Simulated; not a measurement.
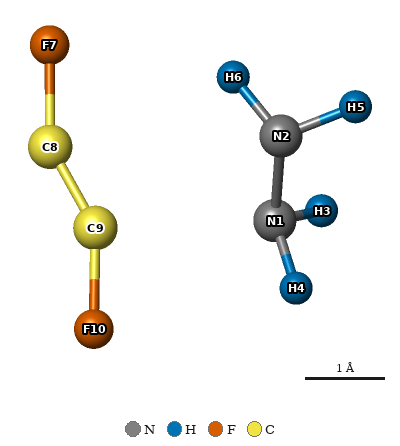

*The input geometry (ball-and-stick view, seen at a tilt; atoms are numbered from 1 in the order of the input).*

Bond lengths as drawn: C–C 1.21 Å, C–F 1.29 to 1.30 Å, H–N 1.02 Å and N–N 1.42 Å.

## C2H4F2N2: single-point calculation

The run: single-point calculation of C2H4F2N2, SMILES NN.FC#CF. Method and program: LC-wPBE/cc-pVTZ, RKS.

The geometry comes from this level: GFN2-xTB.

**The input**
```yaml
crystal:
  periodic: [false, false, false]
  atoms:
    - {symbol: N, position_ang: [0.171160, -1.013430, -0.147360]}
    - {symbol: N, position_ang: [0.058120, -0.462660, -1.454320]}
    - {symbol: H, position_ang: [-0.648920, -1.545510, 0.147750]}
    - {symbol: H, position_ang: [0.985360, -1.620480, -0.124890]}
    - {symbol: H, position_ang: [-0.411260, -1.089250, -2.108670]}
    - {symbol: H, position_ang: [-0.482240, 0.395140, -1.388860]}
    - {symbol: F, position_ang: [-1.225760, 2.439860, 0.580850]}
    - {symbol: C, position_ang: [-0.268760, 1.814520, 1.193920]}
    - {symbol: C, position_ang: [0.436570, 0.840690, 1.334200]}
    - {symbol: F, position_ang: [1.385720, 0.241120, 1.967390]}
basis:
  gaussian:
    orbitals: cc-pVTZ
hamiltonian:
  xc: {name: LC-wPBE}
```

Hardware: 1 thread of Intel Xeon @ 2.50GHz (Skylake/Cascade Lake), 189 GiB of memory available, shared host.

Command:
```bash
dft run job.yaml --threads 1 --pin off --max-ram 2610MiB --events-out events.jsonl --progress --plain --runs-dir runs
```

**The program's output**
```
Functional definition: LC-wPBE
  name "LC-wPBE"
  parameter omega = 0.4/bohr
  exchange = pbe_x_sr(omega) + exact_x_lr(omega)
  correlation = pbe_c
1210 factors; their error is unknown
346 factors; integrals over basis functions are off by at most 2.0e-5 eV
mean field evaluation 1: about -10541.0448 eV, gradient 4.7e1 eV
mean field evaluation 2: about -10542.9465 eV, gradient 3.4e1 eV
mean field evaluation 4: about -10544.9469 eV, gradient 2.0e0 eV
mean field evaluation 8: about -10544.9560 eV, gradient 9.2e-2 eV
mean field evaluation 16: about -10544.9165 eV, gradient 3.7e-4 eV
mean field -10544.91652890 eV, -387.5185348360 hartree, gradient 7.1e-5 eV, S^2 0.000000; 0 other end points of the search recorded, 0 dependent functions left out
reference -10544.91652891 eV, -387.5185348362 hartree; 24, 24 occupied and 212, 212 virtual orbitals, 1210 factors
Total energy: -10544.91652891 eV, -387.5185348362 hartree
```

**Results in brief**

- outcome: converged
- total energy: −387.518535 hartree
- basis functions: 236
- SCF solution under orbital rotations: stable
- wall time: 12 s
- peak memory: 0.36 GiB
